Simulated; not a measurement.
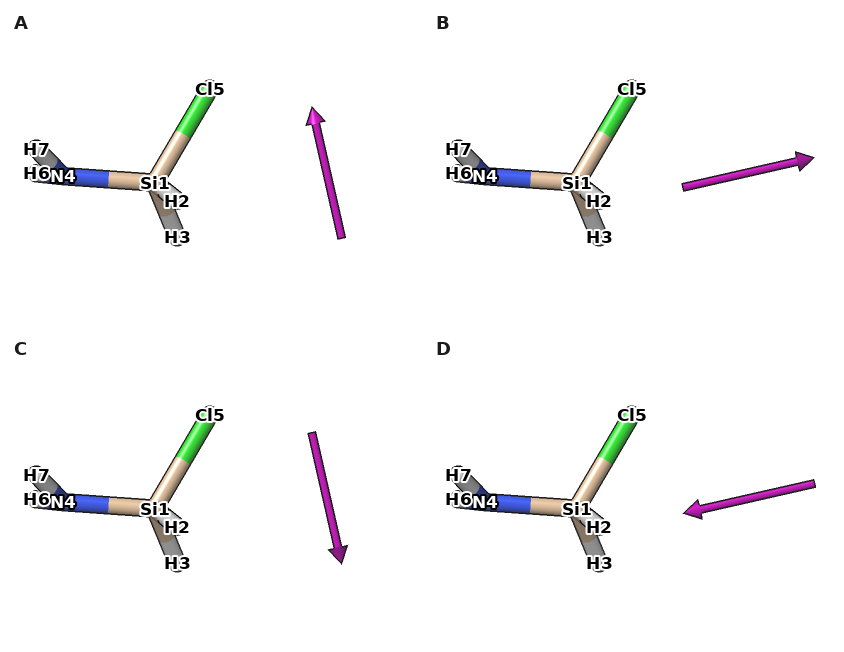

The same molecule four times, each with an arrow. Computed geometry: PBE0-D4/def2-TZVP optimisation. Level of theory: RKS PBE0-D4/def2-TZVP.

**Which arrow points along the dipole moment, from the negative to the positive end?**

D. The dipole moment is 2.02 D; it points from the side of Cl5 to the side of H6, H7 (the outermost atoms at the two ends).

Timing: the PBE0-D4/def2-TZVP vibrational analysis behind this (7 atoms in its input) took 29 s (wall time) on 4 threads of Intel Xeon Platinum 8488C. The host was shared, and the program was a development build.
